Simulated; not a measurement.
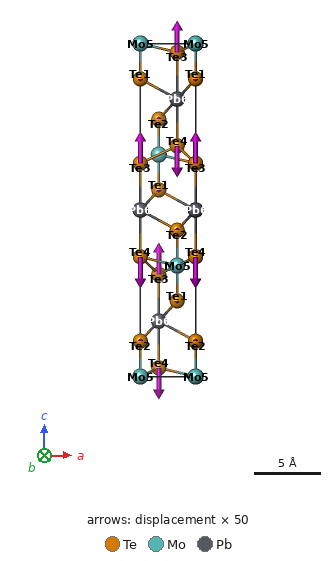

A relaxation of solid Te$_{4}$MoPb (built on the Li4NCl-166 type type). The starting structure is drawn; purple arrows show the displacements (the part carried along by the change of the cell is left out), magnified 50 times.

The picture is a ball-and-stick view of the conventional cell (3 times the calculation's cell), seen along the b axis. Lengths and directions refer to the drawn axes.

The calculation used DFT, r2SCAN+rVV10, plane waves, PAW. Set-up: plane-wave cutoff 500 eV; k-point mesh 6 × 6 × 6; occupations fermi dirac; smearing width 0.03 eV; no spin polarisation; cell and atoms relaxed; force threshold 0.01 eV/Å; at most 120 steps.

What happened in the run?

The largest moves relative to the cell, 0.049 Å, are those of Te3 and Te4. Te4 goes along −c. Mo and Pb stay in place. The drawn cell changes as follows: a = b 4.874 → 4.912 Å (+0.8 %), c 25.451 → 25.726 Å (+1.1 %); the volume changes by +2.7 %. Near-neighbour distances that change, for instance: Te3–Pb6 3.575 → 3.662 Å, Te1–Mo5 2.705 → 2.738 Å, Te1–Pb6 3.207 → 3.232 Å, Te3–Te4 3.115 → 3.100 Å. Among the angles between lasting bonds that change: Te3–Te4–Mo5 141.3° → 143.7°. The space group stays R-3m (No. 166). The energy falls by 4.7 meV per atom in 5 accepted moves (6 points after the start). Largest force component: 0.16 eV/Å at the start, 0.00013 eV/Å at the end. Pressure: 1.56 GPa at the start and 0.00 GPa at the end. At 1 point the geometry stayed and the basis and grid were re-selected for the new cell (energy shift of 0.1 meV per atom at most each time).

Cost: the r2SCAN+rVV10 relaxation behind this (6 atoms in its input) took 3.3 min of wall time on 2 threads of Arm Neoverse V1, with a peak memory of 1.4 GiB. The command was `dft run input.yaml --threads 2 --pin off --max-ram 2211MiB --backend cpu --events-out ev --progress --plain --runs-dir out`. The host was shared with other jobs. The program was a development build.
